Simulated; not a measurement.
# Metal on semiconductor: SiC/MoS2/TaC, part 5 of 6

Is SiC/MoS2/TaC a contact for electrons or for holes? The semiconductor is SiC zinc blende(111), undoped, with its far face capped by hydrogen, and the metal is TaC rock salt(111), with MoS2 3R layers between them (two layers in the relaxed core). After relaxation the nearest pair at the metal is C–S at 2.93 Å, at a slant, too long for a bond. The common net has a side of 3.097 Å, which strains the semiconductor by +0.0 %, the layer between by -2.3 % and the metal by -2.2 %, against typed lattice constants near PBE's. The first steps treat the bulk crystals alone.

PBE+D3(BJ) DFT, plane waves, PAW files (the session's first sound run).

So far, transmission at the Fermi level (a spin, zone mean): step 5 (the contact's transmission, atomic planes in the barrier 3 …) 0.00134. Also channels of the lower lead: step 5 0.0278.

## Step 6: T(E) from the semiconductor into the metal, atomic planes in the barrier 6, gap between the electrodes 13.84 Å

Level of this step: PBE DFT, plane waves, PAW files; ballistic transmission by layer matching between semi-infinite leads.

System of this step: SiC/MoS2/TaC. The cell holds 35 atoms: 14 C, 7 Si, 4 S, 2 Mo, 7 Ta and 1 H. Cell: a = 3.097 Å, b = 3.097 Å, c = 61.297 Å, α = 90.0°, β = 90.0°, γ = 120.0°. Regions: left electrode, 14 atoms (7 C and 7 Si); barrier, 6 atoms (4 S and 2 Mo); right electrode, 14 atoms (7 C and 7 Ta). Vacuum lies along c.

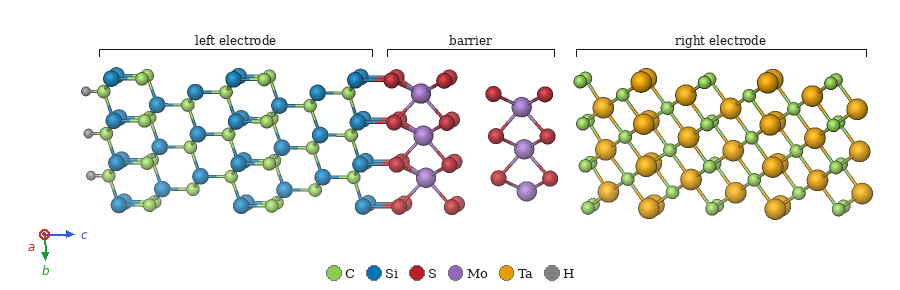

The cell of this step (carbon green, silicon blue, sulfur red, molybdenum purple, tantalum orange, hydrogen grey). Bonds to atoms that aren't drawn are left out. 1×3×1 cells are drawn. Some periodic images of atoms are drawn too.

A thicker layer between them.

Input file input.yaml:

```yaml
crystal:
  lattice:
    - [3.097, 0.0, 0.0]
    - [-1.5485, 2.6820806755, 0.0]
    - [0.0, 0.0, 61.2969837308]
  atoms:
    - { symbol: C, position: [0.66666667, 0.33333333, 0.1321435331] }
    - { symbol: Si, position: [0.0, 0.0, 0.1423011036] }
    - { symbol: C, position: [0.0, 0.0, 0.1730485846] }
    - { symbol: Si, position: [0.33333333, 0.66666667, 0.1832061551] }
    - { symbol: C, position: [0.33333333, 0.66666667, 0.2139536361] }
    - { symbol: Si, position: [0.66666667, 0.33333333, 0.2241112066] }
    - { symbol: C, position: [0.66666667, 0.33333333, 0.2548586876] }
    - { symbol: Si, position: [0.0, 0.0, 0.2650162581] }
    - { symbol: C, position: [0.0, 0.0, 0.295763739] }
    - { symbol: Si, position: [0.33333333, 0.66666667, 0.3059213096] }
    - { symbol: C, position: [0.33333333, 0.66666667, 0.3366687905] }
    - { symbol: Si, position: [0.66666667, 0.33333333, 0.346826361] }
    - { symbol: C, position: [0.66666667, 0.33333333, 0.3779954572] }
    - { symbol: Si, position: [0.0, 0.0, 0.3873052793] }
    - { symbol: S, position: [0.0, 0.0, 0.4235848427] }
    - { symbol: Mo, position: [0.66666667, 0.33333333, 0.4504801219] }
    - { symbol: S, position: [0.0, 0.0, 0.4764637047] }
    - { symbol: S, position: [0.66666667, 0.33333333, 0.5233303739] }
    - { symbol: Mo, position: [0.33333333, 0.66666667, 0.5491250845] }
    - { symbol: S, position: [0.66666667, 0.33333333, 0.5751273431] }
    - { symbol: C, position: [0.0, 0.0, 0.6130929923] }
    - { symbol: Ta, position: [0.33333333, 0.66666667, 0.6310876865] }
    - { symbol: C, position: [0.66666667, 0.33333333, 0.6530855958] }
    - { symbol: Ta, position: [0.0, 0.0, 0.6742416221] }
    - { symbol: C, position: [0.33333333, 0.66666667, 0.6953976483] }
    - { symbol: Ta, position: [0.66666667, 0.33333333, 0.7165536746] }
    - { symbol: C, position: [0.0, 0.0, 0.7377097009] }
    - { symbol: Ta, position: [0.33333333, 0.66666667, 0.7588657272] }
    - { symbol: C, position: [0.66666667, 0.33333333, 0.7800217535] }
    - { symbol: Ta, position: [0.0, 0.0, 0.8011777798] }
    - { symbol: C, position: [0.33333333, 0.66666667, 0.8223338061] }
    - { symbol: Ta, position: [0.66666667, 0.33333333, 0.8434898324] }
    - { symbol: C, position: [0.0, 0.0, 0.8646458587] }
    - { symbol: Ta, position: [0.33333333, 0.66666667, 0.885801885] }
    - { symbol: H, position: [0.66666667, 0.33333333, 0.114198115] }
kpoints:
  mp_grid: { grid: [12, 12, 1] }
scf:
  occupations: { method: fermi_dirac, width: 0.1 }
  max_iter: 150
hamiltonian:
  xc: pbe
efield:
  axis: 3
  dipole_correction: true
output:
  transmission:
    kmesh: [18, 18]
    e_range: [-2.5, 2.5]
    de: 0.05
    leads: [[5, 7], [27, 29]]
  dos: { projected: true, e_range: [-6, 5], de: 0.05 }
  write_potential: true
  write_density: true
  volumetric_format: npy
```

Launch:

```bash
dft run input.yaml --threads 4 --pin off --max-ram 16384MiB --backend cpu --events-out ev --progress --plain --runs-dir out
```

Numbers of over 12 decimals in the logs are rounded to 6 here.

The log of the run:

```text
[...]
Crystal: 35 atoms, lattice volume = 509.158 Å³
Basis set: ecut = 420 eV, 9877 PW (Γ)
Bands: 149, of which v1, the nominal top of the filled ones, is band 114 counted from 1 (113 counted from 0)
Symmetry: 6 space group operations
[...]
k-points: 19 of 144 (time reversal used)
[...]
SCF iter   1: F=—  HF=-91036.929006 eV  |F-HF|=—  |Δ(HF+E_count)|=         —  Δρ=1.32e-2  dr2=1.75e2  ethr=1.77e-3  p=-0.161 e·Å  D=-5.73e-2 V/Å  ΔV_dip=3.51 eV  dr2_dipole=1.67e2  V_vac-E_F(+/−)=5.45/1.97 eV  ⟨swp⟩=8.1  Hψ=14778  notcnv=0  defer=32
[...]
SCF iter  15: F=-91036.246661 eV  HF=-91036.246662 eV  |F-HF|=3.59e-8  |Δ(HF+E_count)|=   8.92e-9  Δρ=1.11e-6  dr2=2.68e-8  ethr=4.39e-11  p=-0.094 e·Å  D=-3.35e-2 V/Å  ΔV_dip=2.06 eV  dr2_dipole=1.32e-8  V_vac-E_F(+/−)=4.80/2.78 eV  ⟨swp⟩=16.1  Hψ=8722  notcnv=0
[...]
SCF 1 converged in 15 iterations: F = -91036.246661 eV  dr2 = 2.68e-8
[...]
transmission: 218 of 2146 steps passed
transmission: 430 of 2146 steps passed
[...]
transmission: 2146 of 2146 steps passed
[...]
SCF converged after 15 iterations
Free energy (F): -91036.246661 eV
[...]
Internal energy: -91035.960763 eV  (E = F + TS)
E sigma→0 (E₀):  -91036.103712 eV
Entropy (-TS):   -0.285899 eV (-8.169 meV/atom)
Fermi energy:    10.811789 eV
Dipole field:    D = -0.033443 V/Å  (p = -0.094100 e·Å, saw-weighted, corrected)
Work function:   Φ+ = 4.7986 eV (in doubt: plateau slope 2.8e-1 eV/Å)   Φ− = 2.7874 eV
[...]
--- Band table (eV; the first three rows and the last of 19) ---
  k-point 0: bands = [... 110 lower, 10.4552, 10.4552, 10.4724, 10.7041, 10.7041, 10.8174, 11.1928, 11.1928, ... 31 higher]
  k-point 1: bands = [... 110 lower, 10.1241, 10.2354, 10.4902, 10.6184, 10.9435, 10.9947, 11.3403, 11.4086, ... 31 higher]
  k-point 2: bands = [... 110 lower, 9.7863, 10.1488, 10.3090, 10.5917, 10.7509, 10.9909, 11.1815, 11.3396, ... 31 higher]
  k-point 18: bands = [... 110 lower, 10.4407, 10.7251, 11.0726, 11.2768, 11.4555, 11.7821, 11.7824, 11.8316, ... 31 higher]
--- Transmission ---
  basis      : 73 plane waves across, 58 finite elements along
  points     : 37, standing for a mesh of 18 x 18
[...]
channels       : 2.777778e-2 a spin
[...]
slowest decay  : 0.0835 /Å at (0.4444, 0.0556)
[...]
channels       : 1.240741e0 a spin
[...]
slowest decay  : 0.2976 /Å at (0.3333, 0.3333)
  junction   : crystal 0 to crystal 1, 16.88 to 46.40 Å
    transmission   : 2.754507e-6 a spin
[...]
```

Elapsed: 2.5 min, on 4 threads of Arm Neoverse V2, shared host; peak memory 2.8 GiB; 9.7 min of CPU time.

This step gave:

```yaml
free_energy: -91036.2467 eV
fermi_energy: 10.81 eV
transmission_at_the_fermi_level_a_spin_zone_mean: 2.75e-6
potential_step_in_the_lower_lead: 139.8 meV
potential_step_in_the_upper_lead: 30.4 meV
```

One spin. Transmission, zone mean against energy, zero at the Fermi level:

```
energy (eV)  transmission, zone mean
    -2.5000                   0.0177
    -2.2500                   0.0120
    -2.0000                  0.00262
    -1.7500                  0.00871
    -1.5000                   9.8e-7
    -1.2500                        0
    -1.0000                        0
    -0.7500                        0
    -0.5000                        0
    -0.2500                        0
     0.0000                   2.8e-6
     0.2500                   7.8e-6
     0.5000                   9.3e-5
     0.7500                   2.1e-4
     1.0000                   2.1e-4
     1.2500                  0.00333
     1.5000                  0.00509
     1.6000                   0.0405
     1.7500                   0.0106
     2.0000                    0.120
     2.2500                    0.154
     2.3000                    0.238
     2.5000                    0.132
```

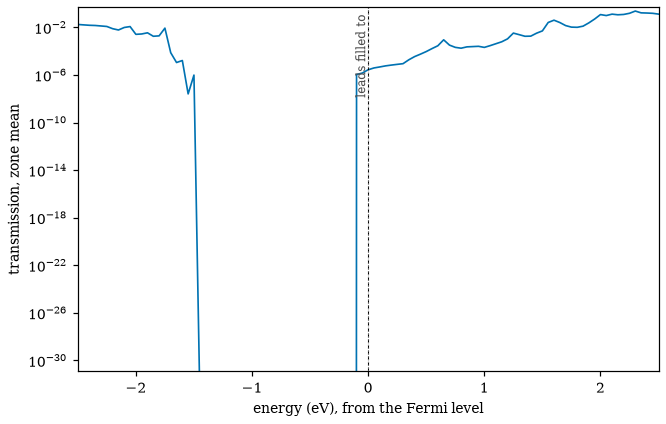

Transmission, zone mean, plotted against energy.

One spin. Table of open channels, zone mean by energy, zero at the Fermi level:

```
energy (eV)  lower lead  upper lead
     -2.500       0.991       0.444
     -2.000       0.435       0.389
     -1.500      0.0401       0.645
     -1.000           0       0.880
     -0.500           0        1.06
      0.000      0.0278        1.24
      0.500       0.120        1.39
      1.000       0.269        1.67
      1.500       0.398        1.75
      2.000       0.602        2.08
      2.500       0.861        2.28
```

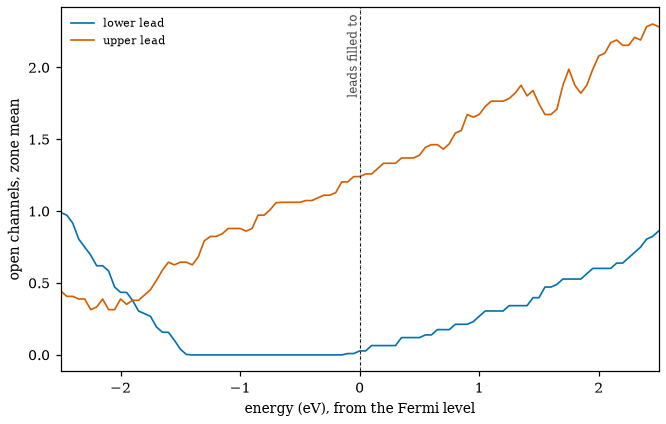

Open channels, zone mean, plotted against energy.

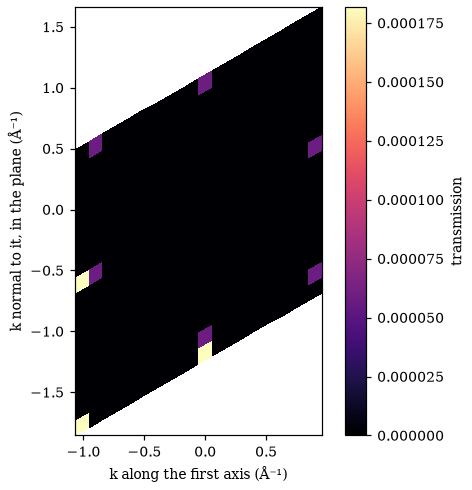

Transmission over k1 and k2. At 0.0000 eV from the Fermi level.

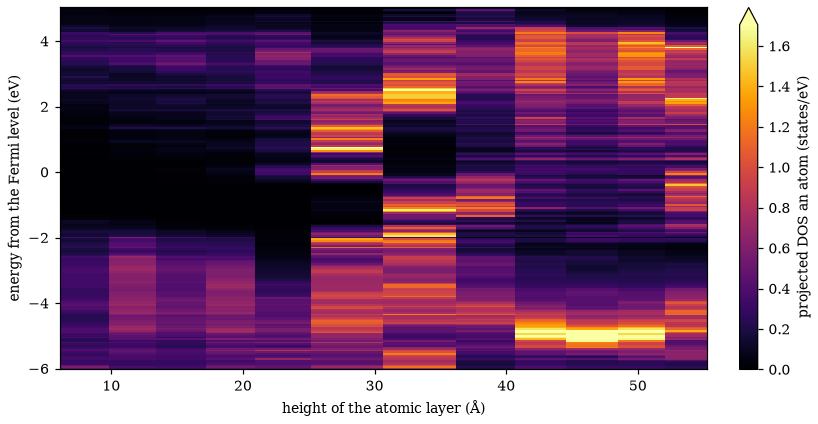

Projected DOS an atom over height of the atomic layer and energy from the Fermi level. Layers: H C Si C Si C Si C Si C Si C Si C Si S Mo S S Mo S C Ta C Ta C Ta C Ta C Ta C Ta C Ta; projections on atoms miss part of the total, and the computed bands can run out at the top of the range; a column is the mean of 3 neighbouring layers, the last of those left over.

The semiconductor's channels close between -1.45 and -0.10 eV. In the worse lead the potential repeats within 140 meV, which the program flags as too much for a lead, so a field runs through the lead, as a polar stacking gives, or the lead is short. At one or more of this run's solves the program warned of density in the dipole ramp over its bound, where dipole, forces and levels can be off.

## Step 7: The contact's transmission, atomic planes in the barrier 9, gap between the electrodes 19.89 Å

System of this step: SiC/MoS2/TaC. The cell holds 38 atoms: 14 C, 7 Si, 6 S, 3 Mo, 7 Ta and 1 H. Cell: a = 3.097 Å, b = 3.097 Å, c = 67.344 Å, α = 90.0°, β = 90.0°, γ = 120.0°. Regions: left electrode, 14 atoms (7 C and 7 Si); barrier, 9 atoms (6 S and 3 Mo); right electrode, 14 atoms (7 C and 7 Ta). Vacuum lies along c.

A thicker layer between them.

Input file input.yaml:

```yaml
crystal:
  lattice:
    - [3.097, 0.0, 0.0]
    - [-1.5485, 2.6820806755, 0.0]
    - [0.0, 0.0, 67.3436224002]
  atoms:
    - { symbol: C, position: [0.66666667, 0.33333333, 0.1202786502] }
    - { symbol: Si, position: [0.0, 0.0, 0.1295241943] }
    - { symbol: C, position: [0.0, 0.0, 0.1575109253] }
    - { symbol: Si, position: [0.33333333, 0.66666667, 0.1667564694] }
    - { symbol: C, position: [0.33333333, 0.66666667, 0.1947432004] }
    - { symbol: Si, position: [0.66666667, 0.33333333, 0.2039887445] }
    - { symbol: C, position: [0.66666667, 0.33333333, 0.2319754755] }
    - { symbol: Si, position: [0.0, 0.0, 0.2412210196] }
    - { symbol: C, position: [0.0, 0.0, 0.2692077505] }
    - { symbol: Si, position: [0.33333333, 0.66666667, 0.2784532947] }
    - { symbol: C, position: [0.33333333, 0.66666667, 0.3064400256] }
    - { symbol: Si, position: [0.66666667, 0.33333333, 0.3156855698] }
    - { symbol: C, position: [0.66666667, 0.33333333, 0.3440560601] }
    - { symbol: Si, position: [0.0, 0.0, 0.3525299732] }
    - { symbol: S, position: [0.0, 0.0, 0.3855520728] }
    - { symbol: Mo, position: [0.66666667, 0.33333333, 0.4100324829] }
    - { symbol: S, position: [0.0, 0.0, 0.4336830559] }
    - { symbol: S, position: [0.66666667, 0.33333333, 0.4763416678] }
    - { symbol: Mo, position: [0.33333333, 0.66666667, 0.499820327] }
    - { symbol: S, position: [0.66666667, 0.33333333, 0.5234709] }
    - { symbol: S, position: [0.33333333, 0.66666667, 0.5661295119] }
    - { symbol: Mo, position: [0.0, 0.0, 0.5896081712] }
    - { symbol: S, position: [0.33333333, 0.66666667, 0.613275743] }
    - { symbol: C, position: [0.66666667, 0.33333333, 0.6478325384] }
    - { symbol: Ta, position: [0.0, 0.0, 0.6642115278] }
    - { symbol: C, position: [0.33333333, 0.66666667, 0.6842342922] }
    - { symbol: Ta, position: [0.66666667, 0.33333333, 0.7034907645] }
    - { symbol: C, position: [0.0, 0.0, 0.7227472368] }
    - { symbol: Ta, position: [0.33333333, 0.66666667, 0.7420037091] }
    - { symbol: C, position: [0.66666667, 0.33333333, 0.7612601814] }
    - { symbol: Ta, position: [0.0, 0.0, 0.7805166537] }
    - { symbol: C, position: [0.33333333, 0.66666667, 0.799773126] }
    - { symbol: Ta, position: [0.66666667, 0.33333333, 0.8190295983] }
    - { symbol: C, position: [0.0, 0.0, 0.8382860706] }
    - { symbol: Ta, position: [0.33333333, 0.66666667, 0.8575425429] }
    - { symbol: C, position: [0.66666667, 0.33333333, 0.8767990152] }
    - { symbol: Ta, position: [0.0, 0.0, 0.8960554875] }
    - { symbol: H, position: [0.66666667, 0.33333333, 0.1039445125] }
kpoints:
  mp_grid: { grid: [12, 12, 1] }
scf:
  occupations: { method: fermi_dirac, width: 0.1 }
  max_iter: 150
hamiltonian:
  xc: pbe
efield:
  axis: 3
  dipole_correction: true
output:
  transmission:
    kmesh: [18, 18]
    e_range: [-2.5, 2.5]
    de: 0.05
    leads: [[5, 7], [30, 32]]
  dos: { projected: true, e_range: [-6, 5], de: 0.05 }
  write_potential: true
  write_density: true
  volumetric_format: npy
```

The log of the run:

```text
[...]
Crystal: 38 atoms, lattice volume = 559.383 Å³
Basis set: ecut = 420 eV, 10857 PW (Γ)
Bands: 165, of which v1, the nominal top of the filled ones, is band 127 counted from 1 (126 counted from 0)
Symmetry: 6 space group operations
[...]
k-points: 19 of 144 (time reversal used)
[...]
points     : 37, standing for a mesh of 18 x 18
[...]
channels       : 2.777778e-2 a spin
[...]
slowest decay  : 0.0843 /Å at (0.4444, 0.0556)
[...]
channels       : 1.240741e0 a spin
[...]
slowest decay  : 0.2976 /Å at (0.3333, 0.3333)
  junction   : crystal 0 to crystal 1, 16.88 to 52.44 Å
    transmission   : 1.439266e-8 a spin
[...]
[key lines of the parts left out:]
SCF converged after 17 iterations
Free energy (F): -97798.897061 eV
Fermi energy:    10.915804 eV
Dipole field:    D = -0.030322 V/Å  (p = -0.093737 e·Å, saw-weighted, corrected)
Work function:   Φ+ = 4.7658 eV (in doubt: plateau slope 4.8e-1 eV/Å)   Φ− = 2.7896 eV
```

Wall time 3.4 min (4 threads); peak memory 3.3 GiB; 13 min of CPU time.

One spin. Transmission, zone mean against energy, zero at the Fermi level:

```
energy (eV)  transmission, zone mean
    -2.5000                  0.00392
    -2.2500                  0.00439
    -2.1000                   0.0168
    -2.0000                  0.00253
    -1.7500                   5.2e-4
    -1.5000                   6.0e-7
    -1.2500                        0
    -1.0000                        0
    -0.7500                        0
    -0.5000                        0
    -0.2500                        0
     0.0000                   1.4e-8
     0.2500                   4.7e-8
     0.5000                   4.6e-7
     0.7500                   9.0e-7
     1.0000                   4.9e-6
     1.2500                   5.9e-4
     1.5000                  0.00124
     1.7500                   0.0362
     2.0000                   0.0229
     2.1500                    0.135
     2.2500                    0.120
     2.3000                    0.149
     2.4500                    0.120
     2.5000                    0.111
```

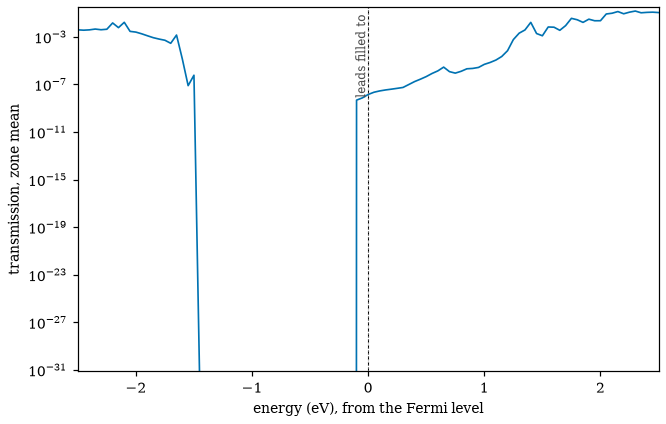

Transmission, zone mean, plotted against energy.

The semiconductor's channels close between -1.45 and -0.10 eV. In the worse lead the potential repeats within 139 meV, which the program flags as too much for a lead, so a field runs through the lead, as a polar stacking gives, or the lead is short. At one or more of this run's solves the program warned of density in the dipole ramp over its bound, where dipole, forces and levels can be off.

## Step 8: The series together

Times are for 4 threads of Arm Neoverse V2, shared host. The runs compared:

```
no.  gap between the electrodes (Å)  potential step in the lower lead (meV)     time  memory (GiB)
  1                            7.79                                   148.2  2.2 min           2.4
  2                           13.84                                   139.8  2.5 min           2.8
  3                           19.89                                     139  3.4 min           3.3
```

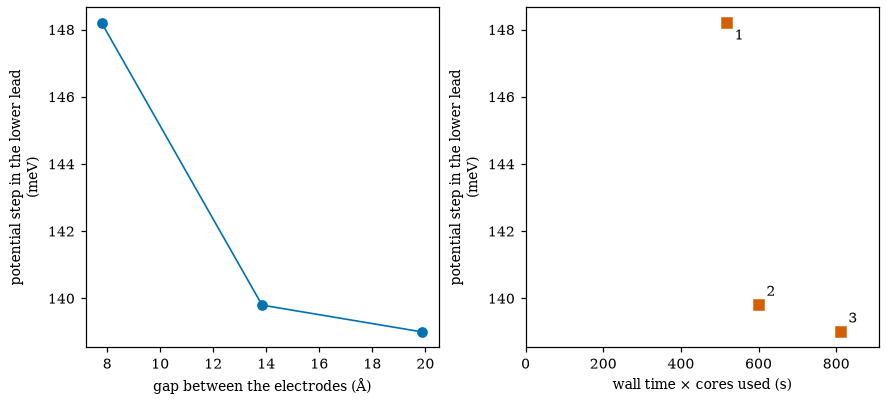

The series as plots; the last panel sets the first result against cost, with the runs numbered as in the table.

The runs together. Transmission, zone mean against energy, zero at the Fermi level:

```
energy (eV)     7.79    13.84    19.89
    -2.5000   0.0185   0.0177  0.00392
    -2.2500  0.00856   0.0120  0.00439
    -2.0000  0.00179  0.00262  0.00253
    -1.7500   6.2e-4  0.00871   5.2e-4
    -1.5000   4.4e-6   9.8e-7   6.0e-7
    -1.2500        0        0        0
    -1.0000        0        0        0
    -0.7500        0        0        0
    -0.5000        0        0        0
    -0.2500        0        0        0
     0.0000  0.00134   2.8e-6   1.4e-8
     0.2500  0.00487   7.8e-6   4.7e-8
     0.5000   0.0206   9.3e-5   4.6e-7
     0.6500   0.0654   9.1e-4   2.9e-6
     0.7500   0.0297   2.1e-4   9.0e-7
     1.0000   0.0266   2.1e-4   4.9e-6
     1.2500   0.0396  0.00333   5.9e-4
     1.4500   0.0913  0.00328  0.00192
     1.5000   0.0627  0.00509  0.00124
     1.7500    0.172   0.0106   0.0362
     1.9000    0.208   0.0241   0.0309
     2.0000    0.191    0.120   0.0229
     2.1500    0.145    0.115    0.135
     2.2500    0.187    0.154    0.120
     2.3000    0.242    0.238    0.149
     2.4000    0.320    0.162    0.115
     2.5000    0.244    0.132    0.111
```

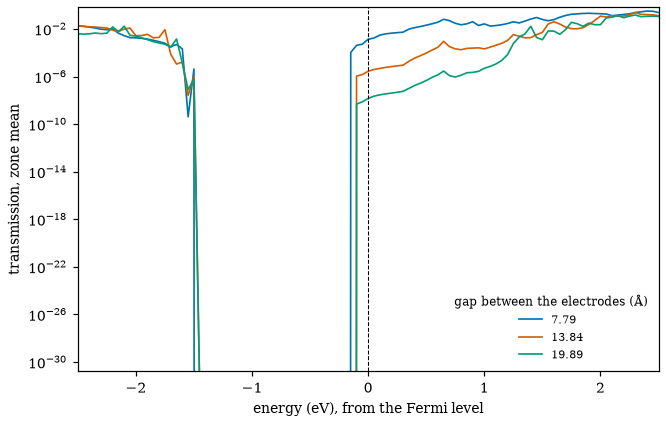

Transmission, zone mean against energy.

(Part 5 of 6 ends here.)

[Logs are printed without paths, hosts, clocks, repeated set-up lines and the standing remarks that a program may print on its own settings, such as how far it seeks lower states.]

[Hosts, paths, dates, database ids (printed as entryN), source tags and the programs' standing remarks are cut or masked in the printed files.]
